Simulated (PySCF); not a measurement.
# Excited-state calculation, with input and output: C₂₈H₂₂Si₂₈

System: C₂₈H₂₂Si₂₈.
Method: TDDFT PBE/6-31G*, vertical, gas phase, core orbitals frozen in the response (PySCF 2.14.0).

The run did not end well. The geometry comes from this level: GFN2-xTB.

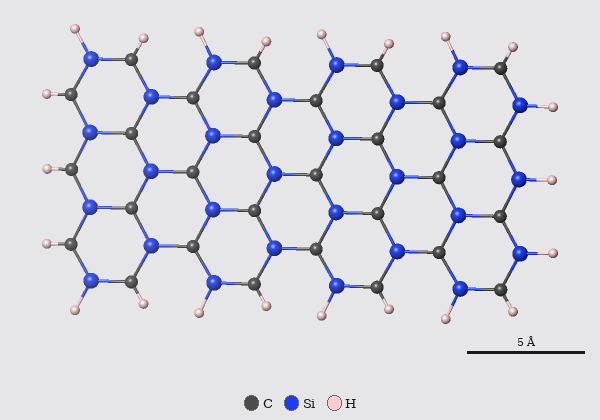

**Figure 1.** The structure (ball-and-stick view, seen at a tilt).

The input
```
{"job": {"kind": "uv", "basis": "6-31G*", "grid": 1, "kgrid": 0, "vcut": null, "nstates": 6, "ntriplets": 2, "tda": false, "delta": ["ip_vertical"], "pop": true, "xc": "PBE"}, "charge": 0, "multiplicity": 1}
C      0.000351    -4.590257    -0.000415
Si    -1.591151    -3.689365    -0.000247
C     -3.201897    -4.581213     0.000550
Si    -3.209349    -6.444092    -0.000260
C     -1.610472    -7.329702    -0.000669
Si     0.000035    -6.460075    -0.000495
C      4.765640    -1.842267    -0.001517
Si     3.197097    -0.940024    -0.001042
C      1.598666    -1.831218    -0.001004
Si     1.591863    -3.689507    -0.000624
C      3.202341    -4.581599    -0.000281
Si     4.746657    -3.640185    -0.001033
C      4.778625     3.648755     0.002085
Si     3.216880     4.558690     0.001149
C      1.609626     3.681031     0.000951
Si     1.596375     1.820281     0.000229
C      3.199421     0.922317    -0.000387
Si     4.754626     1.848825     0.001037
C      1.608997     9.157090     0.001709
Si     0.000378     9.997069     0.002321
C     -1.608263     9.157221     0.002151
Si    -1.604503     7.288982     0.001024
C      0.000542     6.417936     0.001004
Si     1.605681     7.288775     0.001054
C     -1.608291     3.680993     0.000163
Si    -3.215605     4.558649    -0.000007
C     -4.777464     3.648786    -0.000009
Si    -4.753485     1.848886    -0.000068
C     -3.198148     0.922689    -0.000186
Si    -1.595018     1.820325     0.000023
C     -4.787573    -7.339113    -0.000523
Si    -4.774234    -9.136357     0.000219
C     -3.225766   -10.036859     0.000359
Si    -1.611659    -9.186616    -0.000242
Si     0.000646     4.544947     0.000592
C      0.000651     0.927073    -0.000061
C      4.769876     9.178750    -0.001170
Si     3.198959    10.048546     0.001131
C      3.224237     6.425827     0.000281
Si     4.770729     7.369061    -0.001971
C      1.610442    -7.329864    -0.000216
Si     3.209413    -6.444419     0.000645
Si     0.000630    -0.942161    -0.000597
C      4.787358    -7.339921     0.002160
Si     1.611267    -9.186829    -0.000054
C      3.225260   -10.037413     0.000507
Si     4.773904    -9.137174     0.001758
C     -1.597587    -1.830959    -0.000452
Si    -3.196033    -0.939649     0.000115
Si    -3.198155    10.048488     0.002759
C     -4.768868     9.178605     0.001335
Si    -4.769649     7.368942    -0.000313
C     -3.222992     6.425910     0.000013
C     -0.000269   -10.015087    -0.000431
C     -4.764900    -1.841521     0.001204
Si    -4.746188    -3.639538     0.001640
H      5.701619    -1.301823    -0.001679
H      6.061668    -4.306694    -0.001324
H      5.718789     4.181761     0.002882
H      6.061030     1.168238     0.001532
H      0.000621    11.476771     0.002467
H     -5.717614     4.181840     0.000109
H     -6.059759     1.168243    -0.000102
H     -5.721207    -6.793997    -0.000975
H     -6.063264    -9.861289     0.000776
H     -3.228109   -11.119168     0.001154
H      5.701826     9.727995    -0.002012
H      3.146264    11.522247     0.002375
H      6.085015     6.714526    -0.005106
H      5.721101    -6.795002     0.002959
H      3.227395   -11.119746     0.000707
H      6.062865    -9.862269     0.002416
H     -3.145868    11.521850     0.004354
H     -5.700938     9.727520     0.001259
H     -6.083941     6.714130    -0.002114
H     -0.000254   -11.098170     0.000036
H     -5.700874    -1.300931     0.001923
H     -6.061465    -4.305966     0.002924
```

The first line tells a small driver script what to run in PySCF; the rest is the geometry in Å.

Command:
```bash
OMP_NUM_THREADS=8 python <driver script> task.json out
```

What the program printed
```
start: PBE on a coarse grid of 84575 points
cycle   1  E = -9178.7642051464  dE =  8.730e+00  |g| = 2.688e+00  |ddm| = 1.054e+01
cycle   2  E = -9156.3256046542  dE =  2.244e+01  |g| = 6.322e+00  |ddm| = 1.446e+01
cycle   3  E = -8876.5759270506  dE =  2.797e+02  |g| = 1.717e+01  |ddm| = 4.338e+01
cycle   4  E = -9097.1649095730  dE = -2.206e+02  |g| = 9.223e+00  |ddm| = 3.534e+01
cycle   5  E = -9171.7847695995  dE = -7.462e+01  |g| = 3.151e+00  |ddm| = 1.909e+01
cycle   6  E = -9180.7533818060  dE = -8.969e+00  |g| = 4.701e-01  |ddm| = 8.258e+00
cycle   7  E = -9180.0932437550  dE =  6.601e-01  |g| = 1.115e+00  |ddm| = 2.717e+00
cycle   8  E = -9180.8163821023  dE = -7.231e-01  |g| = 3.330e-01  |ddm| = 2.467e+00
cycle   9  E = -9180.8517361832  dE = -3.535e-02  |g| = 1.524e-01  |ddm| = 4.180e-01
cycle  10  E = -9180.4638975527  dE =  3.878e-01  |g| = 5.805e-01  |ddm| = 2.173e+00
cycle  11  E = -9180.8530671238  dE = -3.892e-01  |g| = 1.623e-01  |ddm| = 2.166e+00
...
cycle 121  E = -9179.6263342485  dE = -3.949e-01  |g| = 8.314e-01  |ddm| = 1.370e+00
cycle 122  E = -9179.8637985796  dE = -2.375e-01  |g| = 3.844e-01  |ddm| = 6.149e-01
cycle 123  E = -9179.9320734314  dE = -6.827e-02  |g| = 2.206e-01  |ddm| = 4.736e-01
cycle 124  E = -9179.9551523118  dE = -2.308e-02  |g| = 1.122e-01  |ddm| = 2.260e-01
cycle 125  E = -9179.9629864408  dE = -7.834e-03  |g| = 6.671e-02  |ddm| = 1.534e-01
cycle 126  E = -9179.9662800322  dE = -3.294e-03  |g| = 3.361e-02  |ddm| = 9.300e-02
cycle 127  E = -9179.9674800132  dE = -1.200e-03  |g| = 2.202e-02  |ddm| = 6.117e-02
cycle 128  E = -9179.9680397033  dE = -5.597e-04  |g| = 1.408e-02  |ddm| = 4.102e-02
cycle 129  E = -9179.9683239799  dE = -2.843e-04  |g| = 1.080e-02  |ddm| = 3.047e-02
cycle 130  E = -9179.9685024022  dE = -1.784e-04  |g| = 8.486e-03  |ddm| = 2.392e-02
SCF not converged, last energy = -9179.9685024022
```

Outcome

```tsv
quantity	value
outcome	not converged
total energy	−9179.968502 hartree
HOMO	−2.98 eV
LUMO	3.93 eV
dipole moment	41.70 D
hardware	8 CPU threads, shared host
wall time	96 s (CPU time 5.5 min)
peak memory	3.6 GiB
```

The run did not converge. At least one of its steps failed, so the values that rest on that step are not results.

Hardware: 8 threads of Intel Xeon 6975P-C. The machine was shared with other jobs.
